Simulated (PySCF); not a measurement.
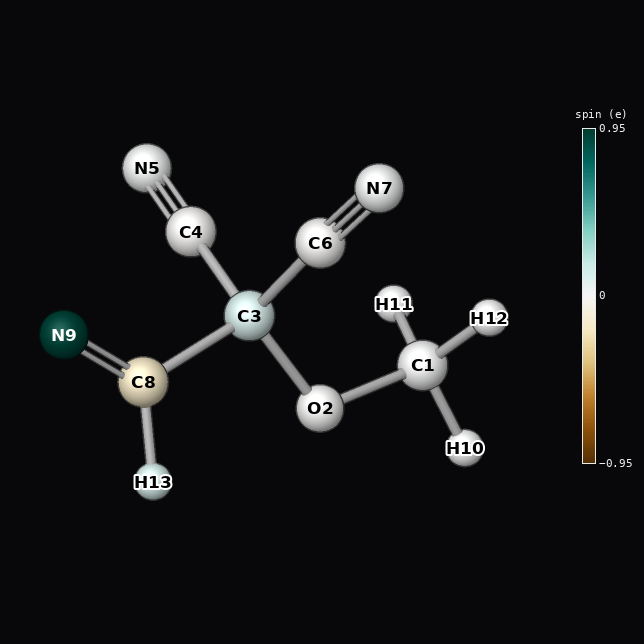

Atoms are coloured by their Mulliken spin populations. The species is neutral and a spin doublet. The computed structure is the end point of a GFN2-xTB optimisation. No frequency run is at hand to confirm it as a minimum. Level of theory: UKS B3LYP, pcH-1 on C H N O, non-relativistic (PySCF 2.14.0).

Give the Mulliken spin populations atom by atom.

```csv
atom,value (e)
C1,0.00
O2,0.00
C3,0.11
C4,−0.01
N5,0.01
C6,−0.01
N7,0.01
C8,−0.16
N9,0.92
H10,0.00
H11,0.00
H12,0.00
H13,0.12
```

Mulliken values depend strongly on the basis set.

Cost: the PySCF run behind this (13 atoms in its input) took 71 s of wall time on one thread of Arm Neoverse V1, with a peak memory of 0.98 GiB. The host was shared with other jobs, which can slow a run.
